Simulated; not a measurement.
**Ligand exchange: C2H8GaN + C5H11N → C2H9GaN2 + C5H10**

Gas-phase species: C2H8GaN `C[CH2][GaH][NH2]`, singlet; C5H11N (cyclopentylamine) `NC1CCCC1`, singlet; C2H9GaN2 `C[CH2][Ga]([NH2])[NH2]`, singlet; C5H10 (cyclopentane) `C1CCCC1`, singlet. The partners trade H for NH2: Ga–H and C–NH2 bonds give way to Ga–NH2 and C–H.

Shapes, held fixed at every level: PBE0-D4/def2-TZVP. Flexible molecules stand in one conformer, not always the lowest. Programs: an electronic-structure code. Electronic energies: no zero-point or thermal term.

```tsv
level	kind	ΔE (kJ/mol)
r2SCAN-D4/def2-TZVPP	meta-GGA	-96.3
BHLYP-D4/def2-TZVPP	global hybrid	-99.7
r2SCAN0-D4/def2-TZVPP	global hybrid	-97.7
wB97X-V/def2-TZVPP	range-separated hybrid	-94.3
B2PLYP/def2-TZVPP	double hybrid	-101.7
MP2/def2-SVP	perturbation theory	-92.6
CCSD(T)/def2-SVP	coupled cluster or CI	-86.1
MP2/def2-TZVPP	perturbation theory	-106.1
```

MP2/def2-TZVPP gives ΔE = -106.1 kJ/mol; the levels span -106.1 to -86.1. The median of the levels is -97.0. No measured value is set beside it here. Relativity is left out for Ga. Outer-core shells of Ga are correlated, in sets that cover them unevenly. MP2/def2-TZVPP lies outside the range of the other correlated levels here, so it shouldn't be taken on trust.

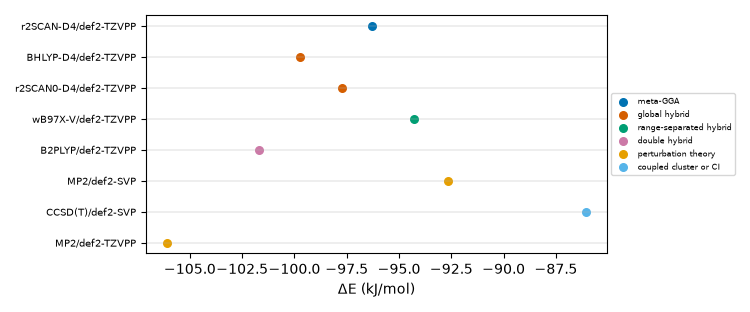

The values of the table, level by level.

Cost: 30 timed runs behind this (inputs of 12 to 17 atoms) needed 3.1 s to 12 min of wall time each (median 6.8 s), on 2 to 4 threads of various AMD EPYC and Arm Neoverse processors, plus one NVIDIA H100 GPU for 7 of the runs. The hosts and some GPUs were shared, and the program was a development build.
